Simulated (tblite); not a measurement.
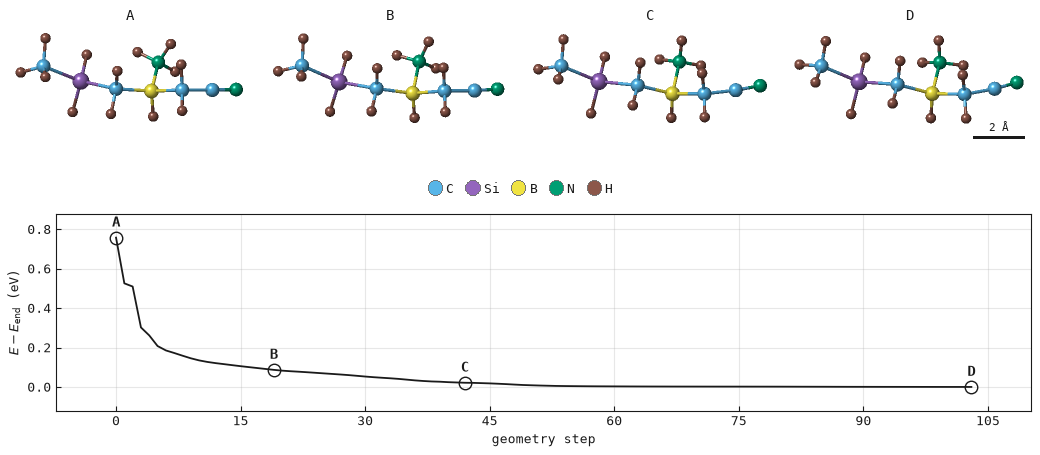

Frames of a relaxation of C4H13BN2Si, marked on the history of the run. A ball-and-stick model, seen from a free direction.

All numbers below come from GFN2-xTB geometry optimisation, gas phase (tblite). 

Q: Describe the path.

A: The atom that moves furthest after the best rigid fit is an H atom (0.59 Å). By element the largest moves are H 0.59 Å, N 0.29 Å, C 0.20 Å, B 0.11 Å, Si 0.09 Å. Among the contacts that change: B–N 1.538 → 1.640 Å, C–Si 1.822 → 1.895 Å, B–C 1.601 → 1.659 Å, C–C 1.473 → 1.422 Å. Bond angles that change, for instance: H–C–H 115.2° → 107.6°, C–B–N 113.4° → 106.4°, H–C–H 114.4° → 107.7°. Among other motions, groups turn about B–N by about 35°, C–Si by about 25°. Over 103 geometry steps the energy falls by 0.757 eV. From step 0 to 19: an H atom moves most (0.20 Å), energy −0.671 eV. From step 19 to 42: an H atom moves most (0.32 Å), energy −0.065 eV. From step 42 to 103: an N atom moves most (0.23 Å), energy −0.021 eV.

Cost: the GFN2-xTB geometry optimisation behind this (21 atoms in its input) took 0.85 s of wall time on one thread of Arm Neoverse V1, with a peak memory of 0.18 GiB. The host was shared, so the time is rough.
